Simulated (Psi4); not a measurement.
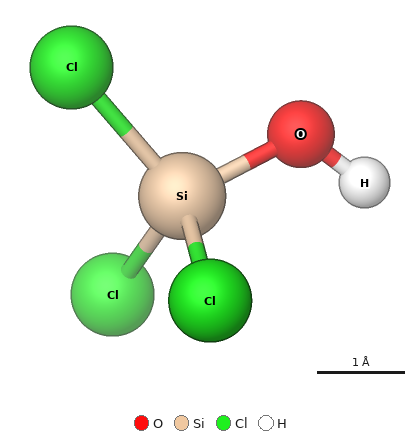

*The structure as given in the input (ball-and-stick view, seen at a tilt).*

Bond lengths as drawn: Cl–Si 2.02 to 2.03 Å, H–O 0.96 Å and O–Si 1.62 Å.

**Single-point calculation of SiHCl₃O**

- system: SiHCl₃O, SMILES O[Si](Cl)(Cl)Cl
- method: PBE0/6-31G*, RKS (Psi4 1.11)

The geometry comes from this level: PBE0-D4/def2-TZVP.

### Input file (job.inp)
```
memory 1600 mb

molecule {
  0 1
  O     -0.778500     0.456100     0.986200
  Si     0.185900     0.049000    -0.245600
  Cl     1.819700    -0.969100     0.401800
  Cl    -0.787000    -1.126700    -1.586000
  Cl     0.754300     1.771600    -1.126800
  H     -1.152300    -0.245000     1.524300
  units angstrom
  symmetry c1
}

set basis 6-31G*
set scf_type df
set orbital_optimizer_package ooo

result = energy("pbe0")
print_variables()
```

Launched with:
```bash
psi4 -i job.inp -o job.out -n 1
```

### The program's output
```
Psi4 1.11 release

   => Loading Basis Set <=

    Name: 6-31G*
    Role: ORBITAL
    Keyword: BASIS

         ---------------------------------------------------------
                                   SCF
                              RKS Reference
                        1 Threads,   1525 MiB Core
         ---------------------------------------------------------

  ==> Geometry <==

    Molecular point group: c1
    Full point group: C1

    Geometry (in Angstrom), charge = 0, multiplicity = 1:

       Center              X                  Y                   Z               Mass
    ------------   -----------------  -----------------  -----------------  -----------------
         O           -1.139286275366     0.475565893074     1.455714390471    15.994914619570
         SI          -0.174886275366     0.068465893074     0.223914390471    27.976926534650
         CL           1.458913724634    -0.949634106926     0.871314390471    34.968852682000
         CL          -1.147786275366    -1.107234106926    -1.116485609529    34.968852682000
         CL           0.393513724634     1.791065893074    -0.657285609529    34.968852682000
         H           -1.513086275366    -0.225534106926     1.993814390471     1.007825032230

  Running in c1 symmetry.

  Rotational constants: A =      0.06227  B =      0.06098  C =      0.04409 [cm^-1]
  Rotational constants: A =   1866.74436  B =   1828.15154  C =   1321.71283 [MHz]
  Nuclear repulsion =  449.884124204758734

  Charge       = 0
  Multiplicity = 1
  Electrons    = 74
  Nalpha       = 37
  Nbeta        = 37

  ==> Algorithm <==

  SCF Algorithm Type is DF.
  DIIS enabled.
  MOM disabled.
  Fractional occupation disabled.
  Guess Type is SAD.
  Energy threshold   = 1.00e-06
  Density threshold  = 1.00e-06
  Integral threshold = 1.00e-12

  ==> Primary Basis <==

  Basis Set: 6-31G*
    Blend: 6-31G*
    Number of shells: 40
    Number of basis functions: 93
    Number of Cartesian functions: 93
    Spherical Harmonics?: false
    Max angular momentum: 2

  ==> DFT Potential <==

   => LibXC <=

    Version 7.1.2

   => Composite Functional: PBE0 <=

    PBE0 Hyb-GGA Exchange-Correlation Functional

    Deriv               =              1
    GGA                 =           TRUE
    Meta                =          FALSE

    Exchange Hybrid     =           TRUE
    MP2 Hybrid          =          FALSE

   => Exchange Functionals <=

    0.7500   Perdew, Burke & Ernzerhof

   => Exact (HF) Exchange <=

    0.2500               HF

   => Correlation Functionals <=

    1.0000   Perdew, Burke & Ernzerhof

   => LibXC Density Thresholds  <==

    XC_HYB_GGA_XC_PBEH:  1.00E-15

   => Molecular Quadrature <=

    Radial Scheme          =       TREUTLER
    Pruning Scheme         =           NONE
    Nuclear Scheme         =       TREUTLER

    Blocking Scheme        =         OCTREE
    BS radius alpha        =              1
    Pruning alpha          =              1
    Radial Points          =             75
    Spherical Points       =            302
    Total Points           =         127432
    Total Blocks           =           1043
    Max Points             =            256
    Max Functions          =             89
    Weights Tolerance      =       1.00E-15

   => Loading Basis Set <=

    Name: (6-31G* AUX)
    Role: JKFIT
    Keyword: DF_BASIS_SCF

  ==> Integral Setup <==

  DFHelper Memory: AOs need 0.044 GiB; user supplied 0.860 GiB.
  SCF_SUBTYPE=INCORE selected. In-core MEM_DF algorithm will be used.
  Using in-core AOs.

  ==> MemDFJK: Density-Fitted J/K Matrices <==

    J tasked:                   Yes
    K tasked:                   Yes
    wK tasked:                   No
    Memory [MiB]:               881
    Algorithm:                 Core
    Schwarz Cutoff:           1E-12
    Mask sparsity (%):       2.9136
    Fitting Condition:        1E-10

   => Auxiliary Basis Set <=

  Basis Set: (6-31G* AUX)
    Blend: CC-PVDZ-JKFIT
    Number of shells: 177
    Number of basis functions: 626
    Number of Cartesian functions: 626
    Spherical Harmonics?: false
    Max angular momentum: 3

  Cached 100.0% of DFT collocation blocks in 0.257 [GiB].

  Minimum eigenvalue in the overlap matrix is 7.4153872397E-03.
  Reciprocal condition number of the overlap matrix is 1.2458515374E-03.
    Using symmetric orthogonalization.

  ==> Pre-Iterations <==

  SCF Guess: Superposition of Atomic Densities via on-the-fly atomic UHF (no occupation information).

   -------------------------
    Irrep   Nso     Nmo
   -------------------------
     A         93      93
   -------------------------
    Total      93      93
   -------------------------

  ==> Iterations <==

                           Total Energy        Delta E     RMS |[F,P]|

   @DF-RKS iter SAD: -1745.38351659063756   -1.74538e+03   0.00000e+00
   @DF-RKS iter   1: -1745.24080129346635   -1.74524e+03   6.70227e-03 ADIIS+DIIS
   @DF-RKS iter   2: -1745.24080129346635    0.00000e+00   9.72659e-03 EDIIS+DIIS
   @DF-RKS iter   3: -1745.38709974712719   -1.46298e-01   1.13619e-03 EDIIS+DIIS
   @DF-RKS iter   4: -1745.39234780839206   -5.24806e-03   1.81041e-04 ADIIS+DIIS
   @DF-RKS iter   5: -1745.39247065617974   -1.22848e-04   5.92328e-05 ADIIS+DIIS
   @DF-RKS iter   6: -1745.39248413504038   -1.34789e-05   2.78841e-05 DIIS
   @DF-RKS iter   7: -1745.39248737377193   -3.23873e-06   3.76969e-06 DIIS
   @DF-RKS iter   8: -1745.39248742261316   -4.88412e-08   5.13642e-07 Converged
  Energy and wave function converged.

  ==> Post-Iterations <==

   Electrons on quadrature grid:
      Ntotal   =   74.0000157511 ; deviation = 1.575e-05

    Orbital Energies [Eh]
    ---------------------

    Doubly Occupied:

       1A   -101.736021     2A   -101.735985     3A   -101.735499
       4A    -66.398271     5A    -19.277042     6A     -9.554635
       7A     -9.554599     8A     -9.554075     9A     -7.288445
      10A     -7.288410    11A     -7.288090    12A     -7.282130
      13A     -7.282092    14A     -7.281887    15A     -7.281853
      16A     -7.281350    17A     -7.281342    18A     -5.459446
      19A     -3.794773    20A     -3.794345    21A     -3.793562
      22A     -1.086270    23A     -0.903837    24A     -0.868009
      25A     -0.867036    26A     -0.619971    27A     -0.528976
      28A     -0.467412    29A     -0.466780    30A     -0.424469
      31A     -0.394912    32A     -0.383863    33A     -0.380118
      34A     -0.378405    35A     -0.355239    36A     -0.349372
      37A     -0.344892

    Virtual:

      38A     -0.003244    39A      0.031868    40A      0.054422
      41A      0.066742    42A      0.112597    43A      0.162637
      44A      0.207755    45A      0.222134    46A      0.307017
      47A      0.364694    48A      0.365169    49A      0.405840
      50A      0.416889    51A      0.421772    52A      0.482469
      53A      0.487341    54A      0.508124    55A      0.513938
      56A      0.524456    57A      0.532595    58A      0.570211
      59A      0.592612    60A      0.686877    61A      0.693874
      62A      0.697696    63A      0.778901    64A      0.843789
      65A      0.848692    66A      0.854607    67A      0.856667
      68A      0.860199    69A      0.866371    70A      0.868475
      71A      0.877134    72A      0.892278    73A      0.916686
      74A      0.988230    75A      0.999893    76A      1.013221
      77A      1.062270    78A      1.081268    79A      1.179105
      80A      1.240701    81A      1.316366    82A      1.324270
      83A      1.362835    84A      1.717515    85A      1.834175
      86A      1.927833    87A      2.399248    88A      2.597882
      89A      2.901111    90A      3.704284    91A      4.279132
      92A      4.283711    93A      4.310477

    Final Occupation by Irrep:
              A
    DOCC [    37 ]
    NA   [    37 ]
    NB   [    37 ]

  @DF-RKS Final Energy: -1745.39248742261907

   => Energetics <=

    Nuclear Repulsion Energy =            449.8841242047587343
    One-Electron Energy =               -3308.0465744518241991
    Two-Electron Energy =                1198.9732757098579441
    DFT Exchange-Correlation Energy =     -86.2033128854116910
    Empirical Dispersion Energy =           0.0000000000000000
    VV10 Nonlocal Energy =                  0.0000000000000000
    Total Energy =                      -1745.3924874226190695

Computation Completed

Properties will be evaluated at   0.000000,   0.000000,   0.000000 [a0]

Properties computed using the SCF density matrix

 Multipole Moments:

 ------------------------------------------------------------------------------------
     Multipole            Electronic (a.u.)      Nuclear  (a.u.)        Total (a.u.)
 ------------------------------------------------------------------------------------

 L = 1.  Multiply by 2.5417464519 to convert [e a0] to [Debye]
 Dipole X            :          1.6663095           -2.0728111           -0.4065016
 Dipole Y            :         -0.4284505            0.0356706           -0.3927799
 Dipole Z            :         -2.1477953            2.7071553            0.5593600
 Magnitude           :                                                    0.7952378

 ------------------------------------------------------------------------------------

	total time  =          3 seconds =       0.05 minutes

  Variable Map:
  ----------------------------------------------------------------------------
  "CURRENT ENERGY"              =>   -1745.392487422619
  "CURRENT REFERENCE ENERGY"    =>   -1745.392487422619
  "DFT FUNCTIONAL TOTAL ENERGY" =>   -1745.392487422619
  "DFT TOTAL ENERGY"            =>   -1745.392487422619
  "DFT VV10 ENERGY"             =>       0.000000000000
  "DFT XC ENERGY"               =>     -86.203312885412
  "GRID ELECTRONS ALPHA"        =>      37.000007875548
  "GRID ELECTRONS BETA"         =>      37.000007875548
  "GRID ELECTRONS TOTAL"        =>      74.000015751096
  "NUCLEAR REPULSION ENERGY"    =>     449.884124204759
  "ONE-ELECTRON ENERGY"         =>   -3308.046574451824
  "SCF ITERATION ENERGY"        =>   -1745.392487422619
  "SCF ITERATIONS"              =>       8.000000000000
  "SCF TOTAL ENERGY"            =>   -1745.392487422619
  "TWO-ELECTRON ENERGY"         =>    1198.973275709858
  "XC GRID RADIAL POINTS"       =>      75.000000000000
  "XC GRID SPHERICAL POINTS"    =>     302.000000000000
  "XC GRID TOTAL POINTS"        =>  127432.000000000000

  Array Variable Map:
  ----------------------------------------------------------------------------
  "CURRENT DIPOLE"              =>      -0.406501606241 ... 0.559359986527 1 by 3
  "SCF DIPOLE"                  =>      -0.406501606241 ... 0.559359986527 1 by 3
  "SCF TOTAL ENERGIES"          =>   -1745.392487422619 ... -1745.392487422619 1 by 1

    Psi4 run time: 0:00:03.54
```

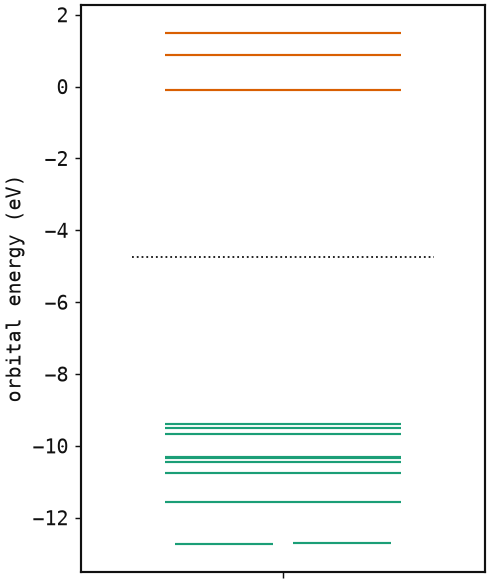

*Orbital energies near the frontier; the dotted line parts filled from empty levels, and levels within 0.02 eV of each other stand side by side.*

Highest filled −9.38 eV, lowest empty −0.09 eV, 9.29 eV apart.

### Results in brief

- outcome: converged
- total energy: −1745.392487 hartree
- basis functions: 93
- HOMO: −9.38 eV
- LUMO: −0.09 eV
- dipole moment: 2.02 D
- hardware: 1 thread of Intel Xeon (Sapphire Rapids), 16 GiB of memory available, shared host
- wall time: 4.8 s
- peak memory: 0.49 GiB
